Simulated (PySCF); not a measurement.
**Run report: Br, atomic calculation**

System: Br, configuration 1s2 2s2 2p6 3s2 3p6 3d10 4s1 4p6, multiplicity 2.
Method: unrestricted r2SCAN, x2c-TZVPPall plus 1 even-tempered diffuse shell per l, spin-free X2C-1e, Gaussian nucleus (PySCF).

## Log (extracts)
```
damping factor = 0
level_shift factor = 0
DIIS = <class 'pyscf.scf.diis.CDIIS'>
diis_start_cycle = 1
diis_space = 10
diis_damp = 0
SCF conv_tol = 1e-09
SCF conv_tol_grad = None
number electrons alpha = 18  beta = 17
XC functionals = R2SCAN
    J. W. Furness, A. D. Kaplan, J. Ning, J. P. Perdew, and J. Sun.,  J. Phys. Chem. Lett. 11, 8208-8215 (2020)
    J. W. Furness, A. D. Kaplan, J. Ning, J. P. Perdew, and J. Sun.,  J. Phys. Chem. Lett. 11, 9248-9248 (2020)
    J. W. Furness, A. D. Kaplan, J. Ning, J. P. Perdew, and J. Sun.,  J. Phys. Chem. Lett. 11, 8208-8215 (2020)
    J. W. Furness, A. D. Kaplan, J. Ning, J. P. Perdew, and J. Sun.,  J. Phys. Chem. Lett. 11, 9248-9248 (2020)
cycle= 1 E= -2605.71672493424  delta_E= -0.00913  |g|= 0.0718  |ddm|= 0.144
cycle= 2 E= -2605.71742795316  delta_E= -0.000703  |g|= 0.0374  |ddm|= 0.0654
cycle= 3 E= -2605.71759162595  delta_E= -0.000164  |g|= 0.0038  |ddm|= 0.016
cycle= 4 E= -2605.71759734676  delta_E= -5.72e-06  |g|= 0.00136  |ddm|= 0.00455
cycle= 5 E= -2605.7175985166  delta_E= -1.17e-06  |g|= 3.39e-05  |ddm|= 0.00277
cycle= 6 E= -2605.71759851699  delta_E= -3.87e-10  |g|= 1.28e-06  |ddm|= 5.75e-05
converged SCF energy = -2605.71759851699  <S^2> = 0.75741095  2S+1 = 2.0073973
```

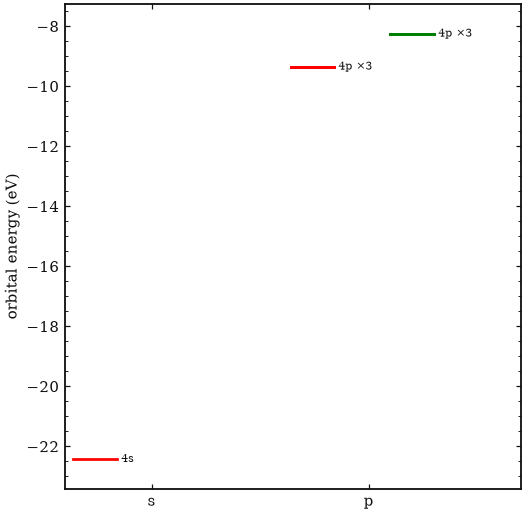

*Orbital energies of the mean field, from the top down to −22.4 eV, by angular momentum, α spin at the left of each column and β at the right; ×n counts the orbitals under one label. Empty levels that the record names by l alone aren't drawn.*

The highest filled orbital is 4p β at −8.25 eV, the lowest empty one s β at −20.8 eV.

## Input
```python
from pyscf import gto, scf, dft, mp, cc
import basis_set_exchange as bse
mol = gto.M(atom="Br 0 0 0", charge=0, spin=1, symmetry="D2h",
            basis=gto.basis.parse(bse.get_basis("x2c-TZVPPall", elements=["Br"], fmt="nwchem", augment_diffuse=1)),
            nucmod="G")
mf = dft.UKS(mol, xc="R2SCAN").sfx2c1e()
mf.irrep_nelec = {'Ag': (6, 5), 'B1g': (1, 1), 'B2g': (1, 1), 'B3g': (1, 1), 'B1u': (3, 3), 'B2u': (3, 3), 'B3u': (3, 3)}
mf.kernel()
```

The script is an equivalent of what the driver set up; the driver started from orbitals of its own, so the log can be shorter than this script's would be, and it computed the properties (radii, ⟨L²⟩, response) afterwards. It held the occupations shell by shell, which the script's counts by irreducible representation don't always enforce.

## Key numbers

```
      quantity                      value
       outcome                  converged
  total energy         −2605.7176 hartree
          ⟨S²⟩                      0.757
SCF iterations                          6
      hardware  1 CPU thread, shared host
      CPU time    2.3 s (integrals apart)
```

## Notes

The driver held the occupations shell by shell, and empty s levels lie below the filled 4p. This is not the ground configuration of the species.
